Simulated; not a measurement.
Run report: C3H9FSi, molecular dynamics (part 1 of 4)

C3H9FSi, computed with RKS PBE-D4/6-31G.

It belongs to a series of runs on one base structure; here: dynamics from the start.

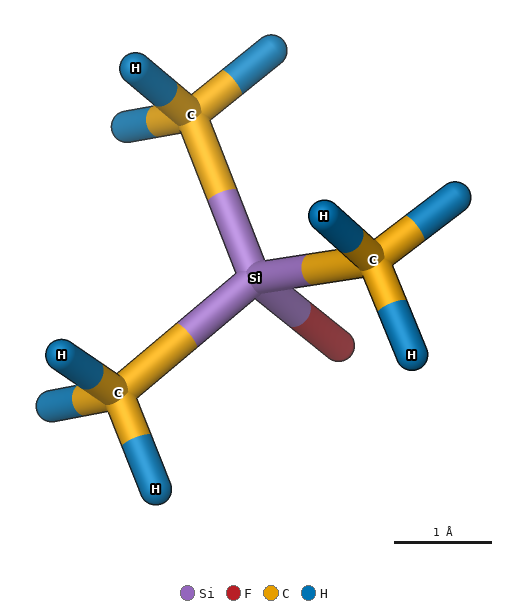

The structure as given in the input (stick view, seen at a tilt).

## Results in brief

- outcome: finished
- mean temperature over the second half: 499 K
- trajectory: 500 steps, 250 fs
- ensemble: nvt_langevin
- temperature in the input: 700.0 K
- time step: 0.5 fs
- potential energy (last step): −13840.3495 eV
- mean-field energy (last step): −13840.0864 eV
- largest force (length of the vector) (last step): 2.093 eV/Å
- hardware: 1 thread of Arm Neoverse V1, 24 GiB of memory available, shared host
- wall time: 30 min
- peak memory: 0.12 GiB

## Notes

So short a trajectory is not equilibrated. The logged temperature at the start can lie below the typed one, since it is counted over all degrees of freedom.

## The input
```yaml
crystal:
  periodic: [false, false, false]
  atoms:
    - { symbol: Si, position_ang: [0.007793, -0.043976, -0.06607] }
    - { symbol: F, position_ang: [0.036313, -0.218613, 1.654382] }
    - { symbol: C, position_ang: [1.81585, 0.044821, -0.652971] }
    - { symbol: H, position_ang: [2.365559, -0.868385, -0.371742] }
    - { symbol: H, position_ang: [1.85336, 0.147146, -1.751728] }
    - { symbol: H, position_ang: [2.332423, 0.910469, -0.206861] }
    - { symbol: C, position_ang: [-0.935261, 1.562898, -0.453377] }
    - { symbol: H, position_ang: [-1.970071, 1.512381, -0.076469] }
    - { symbol: H, position_ang: [-0.439987, 2.431151, 0.011621] }
    - { symbol: H, position_ang: [-0.971298, 1.727983, -1.544617] }
    - { symbol: C, position_ang: [-0.885038, -1.569042, -0.77264] }
    - { symbol: H, position_ang: [-1.912337, -1.641299, -0.377863] }
    - { symbol: H, position_ang: [-0.941401, -1.499484, -1.873745] }
    - { symbol: H, position_ang: [-0.348107, -2.49615, -0.51132] }
basis:
  gaussian: { orbitals: "6-31G" }
hamiltonian:
  xc: pbe
  dispersion: d4
md:
  timestep: 0.5
  n_steps: 500
  ensemble: nvt_langevin
  temperature: 700.0
  initial_velocities: maxwell_boltzmann
  seed: 677112
  friction: 0.005
```

Launched with:
```bash
dft run input.yaml --threads 1 --pin off --max-ram 2048MiB --backend cpu --events-out ev --progress --plain --runs-dir out
```

## Log
```
Engine: dft, aarch64-unknown-linux-gnu
Functional definition: PBE
  parameter kappa = 0.804
  parameter beta = 0.06672455060314922
  exchange = pbe_x(kappa = kappa, mu = beta*pi^2/3)
  correlation = pbe_c(beta = beta)
957 factors; integrals over basis functions are off by at most 1.6e-4 eV
mean field evaluation 1: about -13825.9228 eV, gradient 8.1e1 eV
mean field evaluation 2: about -13810.4821 eV, gradient 1.1e2 eV
mean field evaluation 4: about -13840.9818 eV, gradient 7.7e0 eV
mean field evaluation 8: about -13841.0783 eV, gradient 8.2e-2 eV
mean field -13841.07827447 eV, -508.6502447671 hartree, gradient 2.2e-5 eV, S^2 0.000000; 0 other end points of the search recorded, 0 dependent functions left out
the calculation of the forces begins
reference -13841.07830393 eV, -508.6502458497 hartree; 25, 25 occupied and 42, 42 virtual orbitals, 957 factors
md step     0: t =     0.00 fs  T =   650.0 K  F+E_penalty+E_count = -13841.34769459 eV  E_kin = 1.176266 eV  (24 SCF iters)
these checks for a lower state are left out or cut short: starts, cluster_reference, orbital_swaps, neighbouring_geometries, increment
957 factors; integrals over basis functions are off by at most 1.7e-4 eV
mean field evaluation 16: about -13841.0677 eV, gradient 1.3e0 eV
mean field -13841.06128530 eV, -508.6496204263 hartree, gradient 6.0e-5 eV, S^2 0.000000; 0 other end points of the search recorded, 0 dependent functions left out
the calculation of the forces begins
reference -13841.06131472 eV, -508.6496215076 hartree; 25, 25 occupied and 42, 42 virtual orbitals, 957 factors
md step     1: t =     0.50 fs  T =   639.2 K  F+E_penalty+E_count = -13841.33041496 eV  E_kin = 1.156649 eV  (24 SCF iters, 3 dispersion substeps)
[... from here on the SCF iterations and repeated set-up lines of each step are left out, up to the last step ...]
md step     2: t =     1.00 fs  T =   592.5 K  F+E_penalty+E_count = -13841.28621965 eV  E_kin = 1.072155 eV  (24 SCF iters, 3 dispersion substeps)
md step     3: t =     1.50 fs  T =   581.2 K  F+E_penalty+E_count = -13841.22722539 eV  E_kin = 1.051730 eV  (24 SCF iters, 3 dispersion substeps)
md step     4: t =     2.00 fs  T =   555.4 K  F+E_penalty+E_count = -13841.16217935 eV  E_kin = 1.005133 eV  (24 SCF iters, 3 dispersion substeps)
md step     5: t =     2.50 fs  T =   509.4 K  F+E_penalty+E_count = -13841.09953877 eV  E_kin = 0.921887 eV  (24 SCF iters, 3 dispersion substeps)
md step     6: t =     3.00 fs  T =   481.8 K  F+E_penalty+E_count = -13841.04766237 eV  E_kin = 0.871844 eV  (24 SCF iters, 3 dispersion substeps)
md step     7: t =     3.50 fs  T =   475.3 K  F+E_penalty+E_count = -13841.00931877 eV  E_kin = 0.860161 eV  (24 SCF iters, 3 dispersion substeps)
md step     8: t =     4.00 fs  T =   489.1 K  F+E_penalty+E_count = -13840.98247826 eV  E_kin = 0.885111 eV  (24 SCF iters, 3 dispersion substeps)
md step     9: t =     4.50 fs  T =   481.4 K  F+E_penalty+E_count = -13840.95781329 eV  E_kin = 0.871092 eV  (24 SCF iters, 3 dispersion substeps)
md step    10: t =     5.00 fs  T =   447.5 K  F+E_penalty+E_count = -13840.92497003 eV  E_kin = 0.809895 eV  (24 SCF iters, 3 dispersion substeps)
md step    11: t =     5.50 fs  T =   418.7 K  F+E_penalty+E_count = -13840.88140454 eV  E_kin = 0.757771 eV  (24 SCF iters, 3 dispersion substeps)
md step    12: t =     6.00 fs  T =   398.2 K  F+E_penalty+E_count = -13840.82805763 eV  E_kin = 0.720679 eV  (24 SCF iters, 3 dispersion substeps)
md step    13: t =     6.50 fs  T =   360.3 K  F+E_penalty+E_count = -13840.76882855 eV  E_kin = 0.651981 eV  (24 SCF iters, 3 dispersion substeps)
md step    14: t =     7.00 fs  T =   317.9 K  F+E_penalty+E_count = -13840.71207554 eV  E_kin = 0.575281 eV  (25 SCF iters, 3 dispersion substeps)
md step    15: t =     7.50 fs  T =   283.3 K  F+E_penalty+E_count = -13840.66859271 eV  E_kin = 0.512607 eV  (25 SCF iters, 3 dispersion substeps)
md step    16: t =     8.00 fs  T =   269.4 K  F+E_penalty+E_count = -13840.64486434 eV  E_kin = 0.487539 eV  (25 SCF iters, 3 dispersion substeps)
md step    17: t =     8.50 fs  T =   268.3 K  F+E_penalty+E_count = -13840.64299298 eV  E_kin = 0.485517 eV  (24 SCF iters, 3 dispersion substeps)
md step    18: t =     9.00 fs  T =   280.3 K  F+E_penalty+E_count = -13840.66666270 eV  E_kin = 0.507228 eV  (25 SCF iters, 3 dispersion substeps)
md step    19: t =     9.50 fs  T =   325.3 K  F+E_penalty+E_count = -13840.71015723 eV  E_kin = 0.588644 eV  (25 SCF iters, 3 dispersion substeps)
md step    20: t =    10.00 fs  T =   371.1 K  F+E_penalty+E_count = -13840.75707722 eV  E_kin = 0.671474 eV  (24 SCF iters, 3 dispersion substeps)
md step    21: t =    10.50 fs  T =   366.6 K  F+E_penalty+E_count = -13840.79357092 eV  E_kin = 0.663354 eV  (24 SCF iters, 3 dispersion substeps)
md step    22: t =    11.00 fs  T =   368.8 K  F+E_penalty+E_count = -13840.81144979 eV  E_kin = 0.667317 eV  (24 SCF iters, 3 dispersion substeps)
md step    23: t =    11.50 fs  T =   367.6 K  F+E_penalty+E_count = -13840.80651257 eV  E_kin = 0.665246 eV  (24 SCF iters, 3 dispersion substeps)
md step    24: t =    12.00 fs  T =   355.4 K  F+E_penalty+E_count = -13840.78044499 eV  E_kin = 0.643205 eV  (25 SCF iters, 3 dispersion substeps)
md step    25: t =    12.50 fs  T =   335.6 K  F+E_penalty+E_count = -13840.74397702 eV  E_kin = 0.607334 eV  (25 SCF iters, 3 dispersion substeps)
md step    26: t =    13.00 fs  T =   331.4 K  F+E_penalty+E_count = -13840.70846445 eV  E_kin = 0.599698 eV  (25 SCF iters, 3 dispersion substeps)
md step    27: t =    13.50 fs  T =   319.9 K  F+E_penalty+E_count = -13840.67933403 eV  E_kin = 0.578910 eV  (25 SCF iters, 3 dispersion substeps)
md step    28: t =    14.00 fs  T =   314.9 K  F+E_penalty+E_count = -13840.66183060 eV  E_kin = 0.569797 eV  (25 SCF iters, 3 dispersion substeps)
md step    29: t =    14.50 fs  T =   302.8 K  F+E_penalty+E_count = -13840.66187149 eV  E_kin = 0.548013 eV  (24 SCF iters, 3 dispersion substeps)
md step    30: t =    15.00 fs  T =   304.9 K  F+E_penalty+E_count = -13840.67719434 eV  E_kin = 0.551729 eV  (25 SCF iters, 3 dispersion substeps)
md step    31: t =    15.50 fs  T =   320.5 K  F+E_penalty+E_count = -13840.70189075 eV  E_kin = 0.579950 eV  (24 SCF iters, 3 dispersion substeps)
md step    32: t =    16.00 fs  T =   339.3 K  F+E_penalty+E_count = -13840.72967308 eV  E_kin = 0.614100 eV  (24 SCF iters, 3 dispersion substeps)
md step    33: t =    16.50 fs  T =   350.3 K  F+E_penalty+E_count = -13840.75217655 eV  E_kin = 0.633884 eV  (24 SCF iters, 3 dispersion substeps)
md step    34: t =    17.00 fs  T =   356.3 K  F+E_penalty+E_count = -13840.76623061 eV  E_kin = 0.644862 eV  (24 SCF iters, 3 dispersion substeps)
md step    35: t =    17.50 fs  T =   353.8 K  F+E_penalty+E_count = -13840.76969554 eV  E_kin = 0.640335 eV  (25 SCF iters, 3 dispersion substeps)
md step    36: t =    18.00 fs  T =   342.3 K  F+E_penalty+E_count = -13840.76017301 eV  E_kin = 0.619400 eV  (25 SCF iters, 3 dispersion substeps)
md step    37: t =    18.50 fs  T =   333.5 K  F+E_penalty+E_count = -13840.74136896 eV  E_kin = 0.603599 eV  (25 SCF iters, 3 dispersion substeps)
md step    38: t =    19.00 fs  T =   327.6 K  F+E_penalty+E_count = -13840.72029414 eV  E_kin = 0.592916 eV  (25 SCF iters, 3 dispersion substeps)
md step    39: t =    19.50 fs  T =   310.9 K  F+E_penalty+E_count = -13840.70947516 eV  E_kin = 0.562654 eV  (25 SCF iters, 3 dispersion substeps)
md step    40: t =    20.00 fs  T =   317.0 K  F+E_penalty+E_count = -13840.72142554 eV  E_kin = 0.573740 eV  (25 SCF iters, 3 dispersion substeps)
md step    41: t =    20.50 fs  T =   337.7 K  F+E_penalty+E_count = -13840.75888336 eV  E_kin = 0.611083 eV  (24 SCF iters, 3 dispersion substeps)
md step    42: t =    21.00 fs  T =   377.9 K  F+E_penalty+E_count = -13840.81592654 eV  E_kin = 0.683795 eV  (24 SCF iters, 3 dispersion substeps)
md step    43: t =    21.50 fs  T =   407.7 K  F+E_penalty+E_count = -13840.87696228 eV  E_kin = 0.737792 eV  (24 SCF iters, 3 dispersion substeps)
md step    44: t =    22.00 fs  T =   440.2 K  F+E_penalty+E_count = -13840.92260110 eV  E_kin = 0.796656 eV  (24 SCF iters, 3 dispersion substeps)
md step    45: t =    22.50 fs  T =   459.4 K  F+E_penalty+E_count = -13840.94030050 eV  E_kin = 0.831361 eV  (24 SCF iters, 3 dispersion substeps)
md step    46: t =    23.00 fs  T =   430.2 K  F+E_penalty+E_count = -13840.92516073 eV  E_kin = 0.778429 eV  (24 SCF iters, 3 dispersion substeps)
md step    47: t =    23.50 fs  T =   426.3 K  F+E_penalty+E_count = -13840.87811208 eV  E_kin = 0.771534 eV  (24 SCF iters, 3 dispersion substeps)
md step    48: t =    24.00 fs  T =   386.6 K  F+E_penalty+E_count = -13840.81194912 eV  E_kin = 0.699562 eV  (24 SCF iters, 3 dispersion substeps)
md step    49: t =    24.50 fs  T =   340.1 K  F+E_penalty+E_count = -13840.74578292 eV  E_kin = 0.615488 eV  (24 SCF iters, 3 dispersion substeps)
md step    50: t =    25.00 fs  T =   326.6 K  F+E_penalty+E_count = -13840.69370824 eV  E_kin = 0.590942 eV  (24 SCF iters, 3 dispersion substeps)
md step    51: t =    25.50 fs  T =   298.5 K  F+E_penalty+E_count = -13840.66247982 eV  E_kin = 0.540254 eV  (24 SCF iters, 3 dispersion substeps)
md step    52: t =    26.00 fs  T =   289.6 K  F+E_penalty+E_count = -13840.65573759 eV  E_kin = 0.524045 eV  (24 SCF iters, 3 dispersion substeps)
md step    53: t =    26.50 fs  T =   314.1 K  F+E_penalty+E_count = -13840.67335353 eV  E_kin = 0.568477 eV  (24 SCF iters, 3 dispersion substeps)
md step    54: t =    27.00 fs  T =   333.7 K  F+E_penalty+E_count = -13840.70306759 eV  E_kin = 0.603794 eV  (24 SCF iters, 3 dispersion substeps)
md step    55: t =    27.50 fs  T =   360.8 K  F+E_penalty+E_count = -13840.73072610 eV  E_kin = 0.652893 eV  (24 SCF iters, 3 dispersion substeps)
md step    56: t =    28.00 fs  T =   377.4 K  F+E_penalty+E_count = -13840.74617878 eV  E_kin = 0.682891 eV  (24 SCF iters, 3 dispersion substeps)
md step    57: t =    28.50 fs  T =   374.2 K  F+E_penalty+E_count = -13840.74298522 eV  E_kin = 0.677118 eV  (24 SCF iters, 3 dispersion substeps)
md step    58: t =    29.00 fs  T =   368.3 K  F+E_penalty+E_count = -13840.72285645 eV  E_kin = 0.666560 eV  (25 SCF iters, 3 dispersion substeps)
md step    59: t =    29.50 fs  T =   347.6 K  F+E_penalty+E_count = -13840.69427624 eV  E_kin = 0.629080 eV  (25 SCF iters, 3 dispersion substeps)
md step    60: t =    30.00 fs  T =   346.9 K  F+E_penalty+E_count = -13840.66872506 eV  E_kin = 0.627745 eV  (25 SCF iters, 3 dispersion substeps)
md step    61: t =    30.50 fs  T =   326.6 K  F+E_penalty+E_count = -13840.65492847 eV  E_kin = 0.591025 eV  (25 SCF iters, 3 dispersion substeps)
md step    62: t =    31.00 fs  T =   319.0 K  F+E_penalty+E_count = -13840.65984841 eV  E_kin = 0.577313 eV  (24 SCF iters, 3 dispersion substeps)
md step    63: t =    31.50 fs  T =   316.3 K  F+E_penalty+E_count = -13840.68631177 eV  E_kin = 0.572313 eV  (24 SCF iters, 3 dispersion substeps)
md step    64: t =    32.00 fs  T =   337.5 K  F+E_penalty+E_count = -13840.72880926 eV  E_kin = 0.610800 eV  (24 SCF iters, 3 dispersion substeps)
md step    65: t =    32.50 fs  T =   383.5 K  F+E_penalty+E_count = -13840.77396436 eV  E_kin = 0.694011 eV  (24 SCF iters, 3 dispersion substeps)
md step    66: t =    33.00 fs  T =   433.4 K  F+E_penalty+E_count = -13840.80551945 eV  E_kin = 0.784227 eV  (24 SCF iters, 3 dispersion substeps)
md step    67: t =    33.50 fs  T =   443.1 K  F+E_penalty+E_count = -13840.80980465 eV  E_kin = 0.801828 eV  (24 SCF iters, 3 dispersion substeps)
md step    68: t =    34.00 fs  T =   419.5 K  F+E_penalty+E_count = -13840.78166425 eV  E_kin = 0.759144 eV  (23 SCF iters, 3 dispersion substeps)
md step    69: t =    34.50 fs  T =   390.2 K  F+E_penalty+E_count = -13840.72765520 eV  E_kin = 0.706175 eV  (24 SCF iters, 3 dispersion substeps)
md step    70: t =    35.00 fs  T =   343.3 K  F+E_penalty+E_count = -13840.66105891 eV  E_kin = 0.621252 eV  (24 SCF iters, 3 dispersion substeps)
md step    71: t =    35.50 fs  T =   310.5 K  F+E_penalty+E_count = -13840.59926229 eV  E_kin = 0.561957 eV  (24 SCF iters, 3 dispersion substeps)
md step    72: t =    36.00 fs  T =   291.4 K  F+E_penalty+E_count = -13840.55391623 eV  E_kin = 0.527281 eV  (24 SCF iters, 3 dispersion substeps)
md step    73: t =    36.50 fs  T =   282.5 K  F+E_penalty+E_count = -13840.52719817 eV  E_kin = 0.511166 eV  (24 SCF iters, 3 dispersion substeps)
md step    74: t =    37.00 fs  T =   253.8 K  F+E_penalty+E_count = -13840.51857335 eV  E_kin = 0.459353 eV  (24 SCF iters, 3 dispersion substeps)
md step    75: t =    37.50 fs  T =   241.0 K  F+E_penalty+E_count = -13840.52423249 eV  E_kin = 0.436092 eV  (24 SCF iters, 3 dispersion substeps)
md step    76: t =    38.00 fs  T =   240.9 K  F+E_penalty+E_count = -13840.53947437 eV  E_kin = 0.435869 eV  (24 SCF iters, 3 dispersion substeps)
md step    77: t =    38.50 fs  T =   247.6 K  F+E_penalty+E_count = -13840.55843570 eV  E_kin = 0.447995 eV  (24 SCF iters, 3 dispersion substeps)
md step    78: t =    39.00 fs  T =   263.2 K  F+E_penalty+E_count = -13840.57117136 eV  E_kin = 0.476240 eV  (24 SCF iters, 3 dispersion substeps)
md step    79: t =    39.50 fs  T =   272.7 K  F+E_penalty+E_count = -13840.57010837 eV  E_kin = 0.493405 eV  (24 SCF iters, 3 dispersion substeps)
md step    80: t =    40.00 fs  T =   263.0 K  F+E_penalty+E_count = -13840.55240601 eV  E_kin = 0.476015 eV  (24 SCF iters, 3 dispersion substeps)
md step    81: t =    40.50 fs  T =   242.3 K  F+E_penalty+E_count = -13840.52257644 eV  E_kin = 0.438451 eV  (24 SCF iters, 3 dispersion substeps)
md step    82: t =    41.00 fs  T =   233.1 K  F+E_penalty+E_count = -13840.49492595 eV  E_kin = 0.421899 eV  (26 SCF iters, 3 dispersion substeps)
md step    83: t =    41.50 fs  T =   224.7 K  F+E_penalty+E_count = -13840.48635556 eV  E_kin = 0.406574 eV  (25 SCF iters, 3 dispersion substeps)
md step    84: t =    42.00 fs  T =   222.3 K  F+E_penalty+E_count = -13840.50837499 eV  E_kin = 0.402351 eV  (24 SCF iters, 3 dispersion substeps)
md step    85: t =    42.50 fs  T =   260.8 K  F+E_penalty+E_count = -13840.56146381 eV  E_kin = 0.471899 eV  (24 SCF iters, 3 dispersion substeps)
md step    86: t =    43.00 fs  T =   308.4 K  F+E_penalty+E_count = -13840.63145908 eV  E_kin = 0.558080 eV  (24 SCF iters, 3 dispersion substeps)
md step    87: t =    43.50 fs  T =   353.7 K  F+E_penalty+E_count = -13840.70128539 eV  E_kin = 0.640136 eV  (24 SCF iters, 3 dispersion substeps)
md step    88: t =    44.00 fs  T =   388.1 K  F+E_penalty+E_count = -13840.75421674 eV  E_kin = 0.702252 eV  (24 SCF iters, 3 dispersion substeps)
md step    89: t =    44.50 fs  T =   424.5 K  F+E_penalty+E_count = -13840.77556180 eV  E_kin = 0.768159 eV  (24 SCF iters, 3 dispersion substeps)
md step    90: t =    45.00 fs  T =   428.6 K  F+E_penalty+E_count = -13840.75953968 eV  E_kin = 0.775694 eV  (24 SCF iters, 3 dispersion substeps)
md step    91: t =    45.50 fs  T =   389.0 K  F+E_penalty+E_count = -13840.71450010 eV  E_kin = 0.704002 eV  (24 SCF iters, 3 dispersion substeps)
md step    92: t =    46.00 fs  T =   359.5 K  F+E_penalty+E_count = -13840.65747304 eV  E_kin = 0.650591 eV  (24 SCF iters, 3 dispersion substeps)
md step    93: t =    46.50 fs  T =   322.8 K  F+E_penalty+E_count = -13840.60265286 eV  E_kin = 0.584125 eV  (24 SCF iters, 3 dispersion substeps)
md step    94: t =    47.00 fs  T =   291.9 K  F+E_penalty+E_count = -13840.55920425 eV  E_kin = 0.528275 eV  (24 SCF iters, 3 dispersion substeps)
md step    95: t =    47.50 fs  T =   282.4 K  F+E_penalty+E_count = -13840.53611327 eV  E_kin = 0.510974 eV  (24 SCF iters, 3 dispersion substeps)
```
